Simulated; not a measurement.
# Zn5CdTe6 (zincblende [001] superlattice): band gap by G0W0 on PBEsol, part 2 of 3

Aim: the quasiparticle gap of Zn5CdTe6 (zincblende [001] superlattice), starting from PBEsol.

PBEsol, then G0W0 on it, plane waves, PAW. Known limits of the many-body steps: finite bands, screening cutoff and k mesh; no spin-orbit coupling in G0W0; d shells not analysed.

So far. Step 2 (Relaxing the structure): The program's warnings for this run: band table not solved further.

**3. The PBEsol band structure**

Level of this step: DFT, PBEsol, plane waves, PAW; PAW set soft_1.

Levels along a band path and on the mesh show where this functional puts the band edges.

File input.yaml:

```yaml
crystal:
  lattice:
    - [4.3341888923, 0.0, 0.0]
    - [0.0, 4.3351536061, 0.0]
    - [0.0, 0.0, 18.4523581631]
  atoms:
    - { symbol: Cd, position: [0.0, 0.0, 0.0486715629] }
    - { symbol: Te, position: [0.5, 0.0, 0.1433137041] }
    - { symbol: Zn, position: [0.5, 0.5, 0.2239572239] }
    - { symbol: Te, position: [0.0, 0.5, 0.3052203983] }
    - { symbol: Zn, position: [0.0, 0.0, 0.3864153076] }
    - { symbol: Te, position: [0.5, 0.0, 0.4676057987] }
    - { symbol: Zn, position: [0.5, 0.5, 0.5487605101] }
    - { symbol: Te, position: [0.0, 0.5, 0.6299276784] }
    - { symbol: Zn, position: [0.0, 0.0, 0.7110717688] }
    - { symbol: Te, position: [0.5, 0.0, 0.7922500557] }
    - { symbol: Zn, position: [0.5, 0.5, 0.8734602643] }
    - { symbol: Te, position: [0.0, 0.5, 0.9540919865] }
kpoints:
  mp_grid: { grid: [6, 6, 2] }
  band_path:
    path:
      - [[0.0, 0.0, 0.0], [0.5, 0.0, 0.0], [0.5, 0.5, 0.0], [0.0, 0.5, 0.0], [0.0, 0.0, 0.0], [0.0, 0.0, 0.5], [0.5, 0.0, 0.5], [0.5, 0.5, 0.5], [0.0, 0.5, 0.5], [0.0, 0.0, 0.5]]
      - [[0.5, 0.0, 0.0], [0.5, 0.0, 0.5]]
      - [[0.0, 0.5, 0.0], [0.0, 0.5, 0.5]]
      - [[0.5, 0.5, 0.0], [0.5, 0.5, 0.5]]
    npoints: 10
hamiltonian:
  xc: pbesol
  pseudopotentials: { kind: paw, paw: { folder: soft_1 }, xc_functional: pbe }
scf:
  occupations: { method: fermi_dirac, width: 0.02 }
  n_extra_bands: 8
output:
  eigenvalues: true
  forces: true
  stress: true
  write_density: true
  write_potential: true
  elf: true
  volumetric_format: npy
```

The run is started by

```console
$ dft run input.yaml --threads 2 --pin off --max-ram 73728MiB --backend cuda --events-out ev --progress --plain --runs-dir out --devices 1 --max-vram 13GiB
```

Numbers of over 12 decimals in the logs are rounded to 6 here.

The program printed:

```text
[...]
GPUs: using 1 of 1 available (devices: 1).
[...]
GPU FFT provider: cuFFT
GPU libraries: cuBLAS 13.8.2, cuFFT 12.4.0, cuSOLVER 12.3.4
Crystal: 12 atoms, lattice volume = 346.708 Å³
Basis set: ecut = 420 eV, 6765 PW (Γ), exchange–correlation on 60×60×250 points (8 copies of the dense FFT grid, shifted against one another)
Bands: 96, of which v1, the nominal top of the filled ones, is band 88 counted from 1 (87 counted from 0)
Symmetry: 4 space group operations
[...]
k-points: 32 of 72
[...]
GPU buffer pool allocated for 112500 grid points (all kernels)
[...]
SCF iter   1: F=—  HF=-66003.309902 eV  |F-HF|=—  |Δ(HF+E_count)|=         —  Δρ=2.46e-2  dr2=2.01e0  ethr=3.10e-3  ⟨swp⟩=7.0  Hψ=13401  notcnv=0
[...]
SCF iter  11: F=-66002.981550 eV  HF=-66002.981550 eV  |F-HF|=3.01e-8  |Δ(HF+E_count)|=   2.02e-7  Δρ=2.23e-6  dr2=2.43e-8  ethr=5.68e-11  ⟨swp⟩=14.3  Hψ=25344  notcnv=0
SCF 1 converged in 11 iterations: F = -66002.981550 eV  dr2 = 2.43e-8
[...]
NSCF: frozen V_eff on 124 k-points
SCF converged after 11 iterations
Free energy (F): -66002.981550 eV
[...]
Internal energy: -66002.981550 eV  (E = F + TS)
E sigma→0 (E₀):  -66002.981550 eV
Fermi energy:    7.701638 eV
[...]
--- Forces (eV/Å), atoms counted from 1 ---
  atom   1  Cd     0.00000000     0.00000000     0.00262769
  atom   2  Te     0.00000000     0.00000000     0.00223693
  atom   3  Zn     0.00000000    -0.00000000    -0.00065163
  atom   4  Te     0.00000000     0.00000000     0.00269945
  atom   5  Zn     0.00000000    -0.00000000    -0.00188384
  atom   6  Te     0.00000000    -0.00000000    -0.00042956
  atom   7  Zn     0.00000000    -0.00000000    -0.00092726
  atom   8  Te     0.00000000    -0.00000000    -0.00091483
  atom   9  Zn     0.00000000     0.00000000     0.00050150
  atom  10  Te     0.00000000    -0.00000000    -0.00193924
  atom  11  Zn     0.00000000     0.00000000     0.00009584
  atom  12  Te     0.00000000    -0.00000000    -0.00141510
  max |Σ_I F_I| component: 5.49e-8 eV/Å
--- Stress (GPa, compression-positive) ---
       -0.006420       0.000000      -0.000000
        0.000000      -0.019575      -0.000000
       -0.000000      -0.000000       0.003101
  P = ⅓ Tr σ = -0.0076 GPa (-0.076 kbar)
--- Band table (eV; the first three rows and the last of 32) ---
  k-point 0: bands = [... 84 lower, 6.4927, 7.1074, 7.1583, 7.1598, 8.2291, 9.2456, 9.3066, 9.4889, ... 4 higher]
  k-point 1: bands = [... 84 lower, 6.8737, 6.8747, 6.9852, 6.9874, 8.9870, 9.0352, 9.2258, 9.2981, ... 4 higher]
  k-point 2: bands = [... 84 lower, 6.5188, 6.5407, 6.7092, 7.0741, 9.2458, 9.5003, 9.5989, 9.6439, ... 4 higher]
  k-point 31: bands = [... 84 lower, 4.8177, 4.8434, 4.8844, 4.8858, 9.6411, 9.7864, 9.7971, 9.7982, ... 4 higher]
```

Wall time 26 s (1 × NVIDIA H100 80GB HBM3 (shared by 6 runs) with 2 threads of AMD EPYC 7R13 (Zen 3), shared host); peak memory 1.4 GiB.

The column dr2 measures how far the density is from self-consistency, as an energy; F and HF (Harris–Foulkes) agree once it is small.

This step gave:

| Property | Result |
| --- | --- |
| pressure | -0.007631 GPa |
| filled bands | 88 |
| gap | 1.069 eV |
| valence top at | Γ |
| conduction bottom at | Γ |
| least direct gap | 1.069 eV |

Over mesh and path the gap is 1.069 eV, direct, at k = Γ.

Electronic bands along the path, in eV, zero at the top of the highest nominally filled band:

| point | band 85 | band 86 | band 87 | band 88 | band 89 | band 90 | band 91 | band 92 |
| --- | --- | --- | --- | --- | --- | --- | --- | --- |
| Γ | -0.67 | -0.05 | 0.00 | 0.00 | 1.07 | 2.09 | 2.15 | 2.33 |
| X | -1.02 | -1.01 | -0.99 | -0.57 | 2.08 | 2.09 | 2.13 | 2.19 |
| S | -2.22 | -2.19 | -2.19 | -2.16 | 2.15 | 2.27 | 2.27 | 2.33 |
| Y | -1.01 | -1.01 | -0.99 | -0.57 | 2.08 | 2.10 | 2.13 | 2.19 |
| Γ | -0.67 | -0.05 | 0.00 | 0.00 | 1.07 | 2.09 | 2.15 | 2.33 |
| Z | -0.29 | -0.29 | -0.17 | -0.17 | 1.83 | 1.88 | 2.07 | 2.14 |
| U | -0.99 | -0.92 | -0.91 | -0.57 | 1.66 | 1.70 | 2.73 | 2.81 |
| R | -2.34 | -2.32 | -2.28 | -2.27 | 2.48 | 2.63 | 2.64 | 2.64 |
| T | -0.99 | -0.92 | -0.91 | -0.57 | 1.66 | 1.70 | 2.73 | 2.81 |
| Z | -0.29 | -0.29 | -0.17 | -0.17 | 1.83 | 1.88 | 2.07 | 2.14 |
| jump to X | -1.02 | -1.01 | -0.99 | -0.57 | 2.08 | 2.09 | 2.13 | 2.19 |
| U | -0.99 | -0.92 | -0.91 | -0.57 | 1.66 | 1.70 | 2.73 | 2.81 |
| jump to Y | -1.01 | -1.01 | -0.99 | -0.57 | 2.08 | 2.10 | 2.13 | 2.19 |
| T | -0.99 | -0.92 | -0.91 | -0.57 | 1.66 | 1.70 | 2.73 | 2.81 |
| jump to S | -2.22 | -2.19 | -2.19 | -2.16 | 2.15 | 2.27 | 2.27 | 2.33 |
| R | -2.34 | -2.32 | -2.28 | -2.27 | 2.48 | 2.63 | 2.64 | 2.64 |

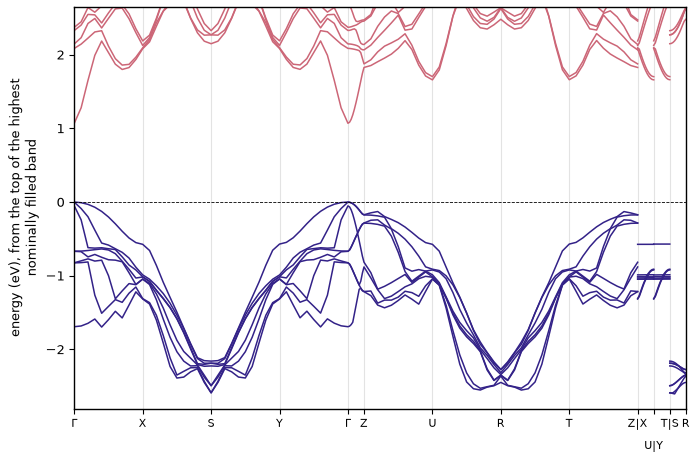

Electronic bands along the path; lines of filled and empty bands in two colours.

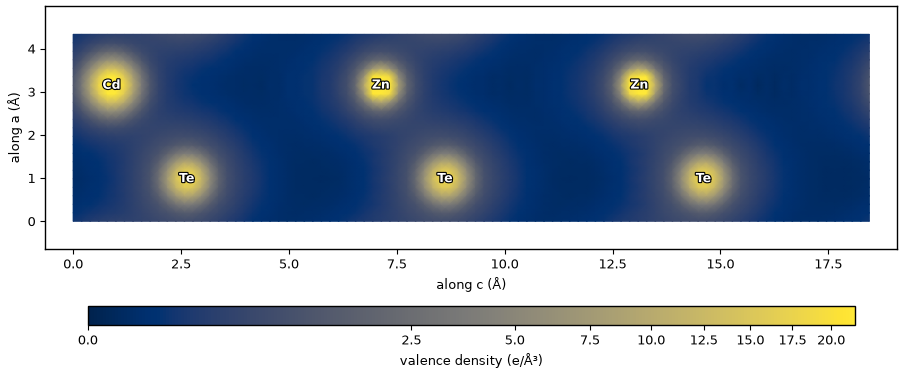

Valence density in the ca plane at fractional y = 0.000, with atoms of Cd and Te and Zn within 0.2 Å of it. It is the smooth field of the valence electrons, not physical close to the nuclei. The map starts off the cell's origin, so that atoms lie inside it. The colour scale is stretched toward low values.

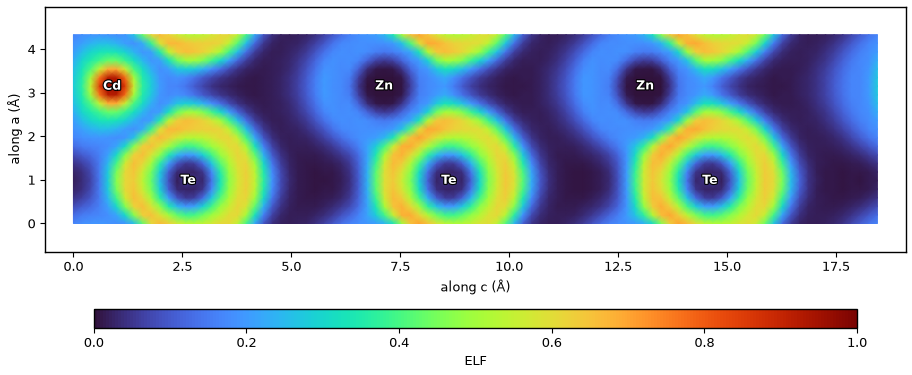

ELF in the ca plane at fractional y = 0.000, with atoms of Cd and Te and Zn within 0.2 Å of it. It is the smooth field of the valence electrons, not physical close to the nuclei. The map starts off the cell's origin, so that atoms lie inside it.

**4. One-shot GW**

G0W0 replaces the xc potential by a self-energy built once from the orbitals of the start. Levels are corrected in the window of bands that the input names, at points of the mesh.

This step: G0W0 on PBEsol, plane waves, PAW; PAW set soft_1.

input.yaml, the sections that differ from step 3:

```yaml
kpoints:
  mp_grid: { grid: [4, 4, 2] }
scf:
  occupations: { method: fixed }
gw:
  n_empty_bands: 1446
  ecut_chi: 150.0
  qp_bands: [v4, c4]
  qp_kpoints: band_edges
  screening: { model: contour_deformation }
# crystal, hamiltonian: as in step 3
# output: removed
```

The program printed:

```text
GPUs: using 1 of 1 available (devices: 1).
[...]
GPU FFT provider: cuFFT
GPU libraries: cuBLAS 13.8.2, cuFFT 12.4.0, cuSOLVER 12.3.4
Crystal: 12 atoms, lattice volume = 346.708 Å³
Basis set: ecut = 420 eV, 6765 PW (Γ)
Bands: 106, of which v1, the nominal top of the filled ones, is band 88 counted from 1 (87 counted from 0)
Symmetry: 4 space group operations
[...]
k-points: 18 of 32
[...]
GPU buffer pool allocated for 112500 grid points (all kernels)
[...]
SCF iter   1: F=—  HF=-66003.154417 eV  |F-HF|=—  |Δ(HF+E_count)|=         —  Δρ=2.47e-2  dr2=2.03e0  ethr=3.10e-3  ⟨swp⟩=4.9  Hψ=6669  notcnv=0  defer=272
[...]
SCF iter  11: F=-66002.827290 eV  HF=-66002.827290 eV  |F-HF|=1.87e-8  |Δ(HF+E_count)|=   5.11e-8  Δρ=4.01e-6  dr2=3.72e-8  ethr=5.68e-11  ⟨swp⟩=14.8  Hψ=9521  notcnv=0
SCF 1 converged in 11 iterations: F = -66002.827290 eV  dr2 = 3.72e-8
[...]
the band table was solved once the SCF had ended and its energy, with any forces and stress, was formed, with the checks that follow a solve (8415 applications of the Hamiltonian). They found nothing against the state; the energy, forces and stress were not computed again (output.eigenvalues in the input reference)
[...]
G₀W₀ screening: q 1/18
[... further progress lines ...]
SCF converged after 11 iterations
Free energy (F): -66002.827290 eV
[...]
Internal energy: -66002.827290 eV  (E = F + TS)
E sigma→0 (E₀):  -66002.827290 eV
Fermi energy:    7.169331 eV
[...]
--- Band table (eV; the first three rows and the last of 18) ---
  k-point 0: bands = [... 84 lower, 6.5009, 7.1133, 7.1678, 7.1693, 8.2336, 9.2488, 9.3095, 9.4922, ... 14 higher]
  k-point 1: bands = [... 84 lower, 6.8824, 6.8834, 6.9944, 6.9966, 8.9919, 9.0401, 9.2291, 9.3011, ... 14 higher]
  k-point 2: bands = [... 84 lower, 6.5155, 6.5360, 6.5822, 6.9677, 9.1934, 9.2808, 9.6598, 9.7330, ... 14 higher]
  k-point 17: bands = [... 84 lower, 4.8258, 4.8505, 4.8889, 4.8903, 9.6454, 9.7899, 9.8004, 9.8016, ... 14 higher]
--- G₀W₀: contour deformation, 7 samples at zero and on the imaginary axis and 1 off it, 32 q-points, 1446 empty bands' worth ---
  eigenvalues of the whole cell's RPA ε∞ on this k-mesh (on a slab, of 1 + 4πα/V) = 10.4263, 12.7177, 12.7245; static W/v taken at q = 0 is 0.074721
  gw.qp_kpoints: band_edges: 12 of 18 stored k-points solved, in 1 pass; an edge of the gap read off the rows below is read off those points alone
    valence top: of the k-points left out ik 8 came nearest to being solved in a further pass, in band 88 (counted from 1, as in the quasiparticle table): it holds the edge there only if its correction is more favourable than any solved in that band by at least 0.832 eV; those differ by 0.061 eV
    conduction bottom: of the k-points left out ik 15 came nearest to being solved in a further pass, in band 90 (counted from 1, as in the quasiparticle table): it holds the edge there only if its correction is more favourable than any solved in that band by at least 1.319 eV; those differ by 0.250 eV
    ik  band        ε_KS         Σx   Σc(E_QP)       V_xc       Z   E_QP_lin       E_QP  E_QP is
     0    85      6.5009   -17.7755     1.5708   -15.5695  0.7589     5.8535     5.8657  root
     0    86      7.1133   -18.5355     1.1281   -16.8243  0.7688     6.5224     6.5303  root
     0    87      7.1678   -18.8156     1.3970   -16.8072  0.7657     6.5467     6.5564  root
     0    88      7.1693   -18.8144     1.3968   -16.8062  0.7657     6.5484     6.5580  root
     0    89      8.2336   -10.2293    -3.7889   -14.3667  0.7867     8.5843     8.5821  root
     0    90      9.2488    -8.2136    -3.7089   -12.1130  0.7784     9.4401     9.4394  root
     0    91      9.3095    -7.2990    -3.6978   -11.1317  0.7824     9.4447     9.4443  root
     0    92      9.4922    -7.3535    -3.7344   -11.2300  0.7825     9.6346     9.6342  root
     1    85      6.8824   -18.5731     1.4851   -16.4595  0.7633     6.2431     6.2540  root
     1    86      6.8834   -18.5750     1.4850   -16.4615  0.7634     6.2442     6.2550  root
     1    87      6.9944   -18.3266     1.4136   -16.3031  0.7639     6.3745     6.3845  root
     1    88      6.9966   -18.3244     1.4134   -16.3011  0.7639     6.3768     6.3868  root
     1    89      8.9919   -11.0984    -3.5270   -14.8428  0.7776     9.2104     9.2094  root
     1    90      9.0401   -10.7118    -3.7151   -14.7112  0.7779     9.3259     9.3243  root
     1    91      9.2291    -8.2045    -3.6932   -12.0831  0.7792     9.4152     9.4145  root
     1    92      9.3011    -7.4786    -3.6892   -11.3059  0.7825     9.4396     9.4392  root
     2    85      6.5155   -17.8215     1.3768   -15.8280  0.7630     5.8886     5.8988  root
     2    86      6.5360   -17.8929     1.5708   -15.6834  0.7595     5.8853     5.8973  root
     2    87      6.5822   -17.7727     1.3495   -15.8117  0.7635     5.9608     5.9707  root
     2    88      6.9677   -18.4166     1.4442   -16.3537  0.7636     6.3388     6.3491  root
     2    89      9.1934    -9.1085    -3.8464   -13.2295  0.7800     9.4695     9.4680  root
     2    90      9.2808    -9.1164    -3.8904   -13.2980  0.7793     9.5737     9.5720  root
     2    91      9.6598    -8.5898    -3.9228   -12.7541  0.7759     9.9026     9.9013  root
     2    92      9.7330    -8.9096    -3.9711   -13.1391  0.7745     9.9929     9.9914  root
     3    85      6.4844   -17.7136     1.3801   -15.7197  0.7627     5.8605     5.8707  root
     3    86      6.5612   -17.8023     1.3817   -15.8054  0.7628     5.9358     5.9459  root
     3    87      6.7447   -18.4825     1.5395   -16.3029  0.7620     6.0932     6.1046  root
     3    88      6.8917   -18.1137     1.4444   -16.0543  0.7626     6.2664     6.2767  root
     3    89      9.2521    -9.2639    -3.8862   -13.4309  0.7790     9.5345     9.5330  root
     3    90      9.3749    -9.2037    -3.9424   -13.4538  0.7779     9.6846     9.6827  root
     3    91      9.7022    -7.9906    -3.8652   -12.0532  0.7773     9.9004     9.8996  root
     3    92      9.7233    -8.9360    -3.9121   -13.0953  0.7744     9.9718     9.9704  root
     4    85      6.1531   -17.8172     1.7105   -15.4421  0.7562     5.4749     5.4885  root
     4    86      6.1531   -17.8172     1.7105   -15.4421  0.7562     5.4749     5.4885  root
     4    87      6.1793   -17.6542     1.6751   -15.3219  0.7560     5.5089     5.5222  root
     4    88      6.5986   -17.2581     1.4928   -15.1480  0.7590     5.9703     5.9814  root
     4    89      9.2482    -9.1474    -3.8180   -13.2308  0.7782     9.5151     9.5136  root
     4    90      9.2588    -9.2966    -3.8455   -13.4227  0.7776     9.5411     9.5394  root
     4    91      9.2906    -9.2968    -3.8568   -13.4342  0.7775     9.5728     9.5711  root
     4    92      9.3526    -9.3188    -3.8580   -13.4255  0.7788     9.6027     9.6014  root
[...]
16    89      9.3128    -8.6380    -3.6335   -12.4513  0.7816     9.4932     9.4926  root
    16    90      9.4324    -6.6229    -3.5685   -10.2487  0.7903     9.4898     9.4897  root
    16    91      9.4330    -6.6228    -3.5685   -10.2486  0.7903     9.4904     9.4903  root
    16    92      9.4900    -8.4036    -3.6469   -12.2425  0.7810     9.6826     9.6819  root
    17    85      4.8258   -16.0314     2.0035   -13.3634  0.7349     4.1430     4.1613  root
    17    86      4.8505   -16.2496     1.9848   -13.5833  0.7404     4.1514     4.1690  root
    17    87      4.8889   -15.7175     1.8697   -13.1864  0.7417     4.2112     4.2276  root
    17    88      4.8903   -15.7152     1.8690   -13.1849  0.7417     4.2127     4.2291  root
    17    89      9.6454    -8.7746    -3.7792   -12.7447  0.7780     9.8371     9.8364  root
    17    90      9.7899    -8.5706    -3.7639   -12.5449  0.7770    10.0013    10.0003  root
    17    91      9.8004    -6.6938    -3.6531   -10.4159  0.7870     9.8695     9.8694  root
    17    92      9.8016    -6.6928    -3.6532   -10.4150  0.7870     9.8707     9.8706  root
```

Run time: 7.5 min. Hardware: 1 × NVIDIA H100 80GB HBM3 (shared by 6 runs) with 2 threads; peak memory 10 GiB; 13 min of CPU time.

This step gave:

- bands summed: 1534
- RPA ε∞ on this mesh (eigenvalues): 10.43, 12.72, 12.72
- plane waves in the screening matrix: 1457
- q-points in the mesh: 32
- G0W0 gap over the corrected points: 2.024 eV
- k of the valence top: 0, 0, 0
- k of the conduction bottom: 0, 0, 0
- starting gap on the mesh: 1.064 eV
- Z at the valence top: 0.7657
- Z at the conduction bottom: 0.7867
- least direct G0W0 gap over the corrected points: 2.024 eV

Over 12 of 18 irreducible mesh points the G0W0 gap is 2.024 eV, direct, at k = Γ. The PBEsol gap of this run on the mesh is 1.064 eV. The two states that bound the G0W0 gap lie that far apart at the start, so the correction of the gap is 2.024 − 1.064 = +0.960 eV. The start of this run differs from the step before in mesh (6×6×2 and 4×4×2).

Labels follow the order of the start: v1 is the top filled band, c1 the lowest empty one; levels that stay degenerate share a row, the window can cut a multiplet, doubted levels are not marked in this list, bands outside the window were not corrected, and the list may be a part of the corrected levels. The levels before and after the correction (eV, zero at the valence-band top of each column):

|  | conduction bottom | valence top |
| --- | --- | --- |
| Kohn-Sham | 1.06 | 0.00 |
| G0W0 | 2.02 | 0.00 |

|  | level | occupation | energy (eV) |
| --- | --- | --- | --- |
| Kohn-Sham | Γ v4 | 2 | -0.668 |
| Kohn-Sham | Γ v3 | 2 | -0.056 |
| Kohn-Sham | Γ v2-v1 | 2 | -0.002 |
| Kohn-Sham | Γ c1 | 0 | 1.064 |
| Kohn-Sham | Γ c2 | 0 | 2.079 |
| Kohn-Sham | Γ c3 | 0 | 2.140 |
| Kohn-Sham | Γ c4 | 0 | 2.323 |
| G0W0 | Γ v4 | 2 | -0.692 |
| G0W0 | Γ v3 | 2 | -0.028 |
| G0W0 | Γ v2-v1 | 2 | -0.002 |
| G0W0 | Γ c1 | 0 | 2.024 |
| G0W0 | Γ c2 | 0 | 2.881 |
| G0W0 | Γ c3 | 0 | 2.886 |
| G0W0 | Γ c4 | 0 | 3.076 |

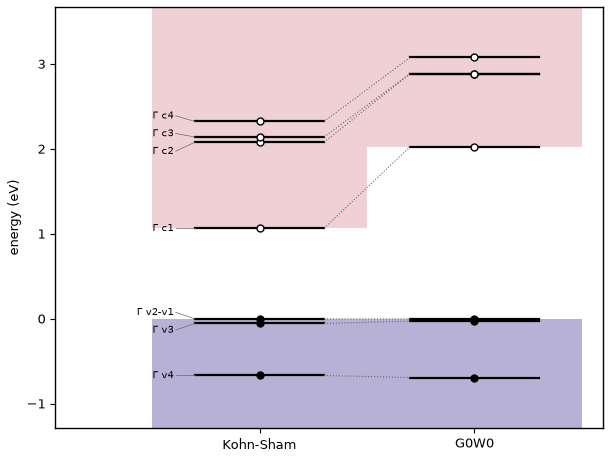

Levels before and after the correction. Shaded: valence and conduction bands. Filled marks are occupied levels, open marks empty ones.

The parts of the quasiparticle energy for the two states that bound the G0W0 gap, in eV on the run's own scale (QP = start + Σx + Σc − Vxc, with Σc at the quasiparticle energy):

| edge | k | band | start | Σx | Σc | Vxc | Z | QP |
| --- | --- | --- | --- | --- | --- | --- | --- | --- |
| valence top | Γ | 88 | 7.169 | −18.814 | 1.397 | −16.806 | 0.766 | 6.558 |
| conduction bottom | Γ | 89 | 8.234 | −10.229 | −3.789 | −14.367 | 0.787 | 8.582 |

[end of part 2 of 3]

[Paths, hosts, dates, memory and timing lines, banners, echoed tables and standing remarks are left out of the program output.]

[Logs are printed without paths, hosts, clocks, repeated set-up lines and the standing remarks that a program may print on its own settings, such as how far it seeks lower states.]

[Runs of the session that timed out or met a known fault of the program may be left out.]

[Cells called generated may have been cut or substituted from an entry of the Crystallography Open Database or the Materials Project.]

[Hosts, paths, dates, database ids (printed as entryN), source tags and the programs' standing remarks are cut or masked in the printed files.]

[Where an RPA ε∞ is given, it is that of the G0W0 mesh and is not shown converged in it. Names of k-points follow the symmetry that the program found, which can be lower than the space group named. Band edges on a path are those of the sampled points; other points can move an edge, and change direct to indirect where valleys lie close.]

[Hybrid gaps are those of their k-mesh and are not shown converged in it.]
